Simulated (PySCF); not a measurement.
```xyz
26

C    -1.1795   -0.7996   -1.1665
N    -0.8958   -0.1453    0.1203
C    -1.5813   -0.8620    1.2000
B    -1.3910    1.4354    0.0582
C    -0.1526    2.1016   -0.7608
C     1.0319    1.1317   -0.5690
C     0.5703    0.0211    0.3773
C     1.3921   -1.2584    0.3128
N     2.7154   -0.9994    0.8416
H    -0.6919   -0.2471   -1.9780
H    -0.8327   -1.8440   -1.1712
H    -2.2624   -0.7707   -1.3365
H    -1.3379   -0.3839    2.1561
H    -2.6645   -0.7866    1.0381
H    -1.2913   -1.9243    1.2263
H    -2.5019    1.4393   -0.4628
H    -1.4297    1.7799    1.2375
H    -0.3590    2.2381   -1.8350
H     0.0869    3.1011   -0.3686
H     1.9254    1.6149   -0.1442
H     1.3557    0.6849   -1.5268
H     0.6272    0.3982    1.4097
H     1.3862   -1.6470   -0.7283
H     0.9218   -2.0340    0.9407
H     3.2235   -0.3648    0.2289
H     3.2592   -1.8575    0.8809
```

Geometry: PBE0-D3(BJ)/def2-SVP.

The calculation used PySCF, CAM-B3LYP/def2-SVPD, SCF density, gas phase.

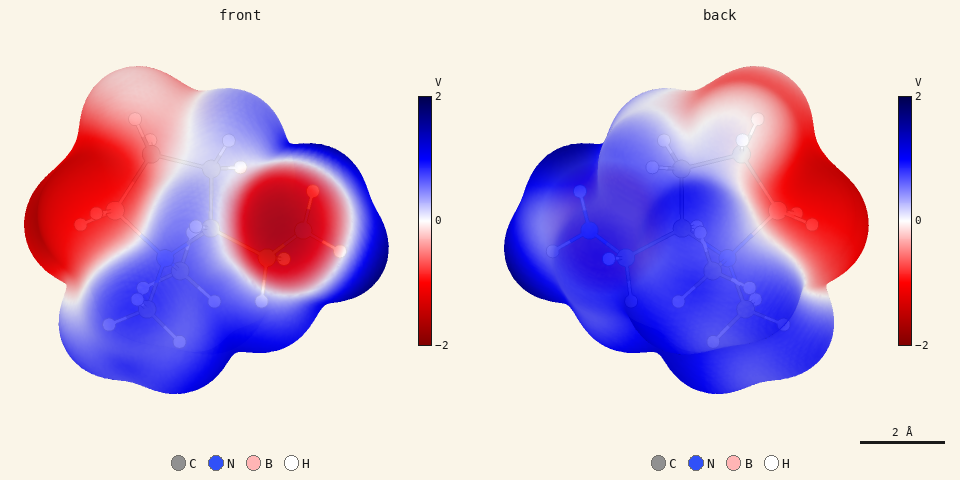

C6H17BN2. The electrostatic potential painted on the density surface at 0.002 e/bohr³, seen from the front and from behind; red is negative and blue positive.

> Describe the electrostatic potential map.

The most negative region (about −1.6 V) lies over N9, the most positive (about +1.6 V) over H26. N9 is a likely acceptor of a hydrogen bond.

> How polar is the molecule by this calculation?

Its dipole moment is 5.05 D.

Timing: the TDDFT CAM-B3LYP/def2-SVPD run behind this (26 atoms in its input) took 19 min of wall time on one thread of Arm Neoverse V2, with a peak memory of 1.8 GiB. The host was shared, so the time is rough.
